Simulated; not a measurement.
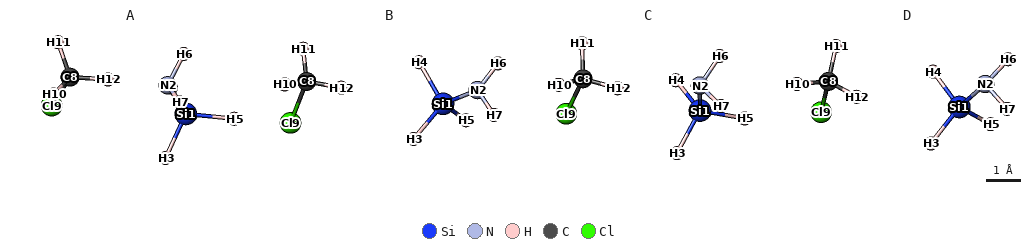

4 geometries from one relaxation of CH$_{8}$ClNSi, in shuffled order. Style: ball-and-stick. Shown from a free direction.

The run prepares the start of a later molecular dynamics calculation, from a guessed geometry.

Computed with UKS r2SCAN-D4/STO-3G. Set-up: collinear spin; force threshold 0.02 eV/Å; at most 40 steps.

Put them in the order of the run, from the start to the converged end.

Answer. B, D, C, A. They are steps 0, 16, 22, 38, at +0.548 eV, +0.320 eV, +0.220 eV relative to the last. H7 moves most after the best rigid fit: 1.69 Å. By element the largest moves are H 1.69 Å, N 1.54 Å, C 0.79 Å, Cl 0.79 Å, Si 0.49 Å. Some distances before and after: Si1–N2 1.724 → 1.794 Å, C8–Cl9 1.778 → 1.846 Å, C8–H12 1.086 → 1.133 Å, N2–H6 1.007 → 1.051 Å. Bond angles that change, for instance: Si1–N2–H6 118.6° → 109.2°, H6–N2–H7 109.2° → 103.2°, N2–Si1–H5 115.6° → 112.5°. Over 37 accepted moves (38 points after the start) the energy falls by 0.548 eV. The largest force component goes from 1.3 to 0.018 eV/Å. The line search rejected the trial step at point 26 of the run, counted from 0. The forces were under the threshold at step 6 (counted from 0), but the run went on from there.

Limits of the set-up: the start holds two separate molecules, 2.7 Å apart at their closest, whose relative position is a soft coordinate; STO-3G is a minimal basis, so the numbers are rough.

Timing: the r2SCAN-D4/STO-3G relaxation behind this (12 atoms in its input) needed 1.9 min of wall time on one thread of Intel Xeon 6975P-C (Granite Rapids), with a peak memory of 0.25 GiB. Command: `dft run input.yaml --threads 1 --pin off --max-ram 2048MiB --backend cpu --events-out ev --progress --plain --runs-dir out`. The host was shared with other jobs. The program was a development build.
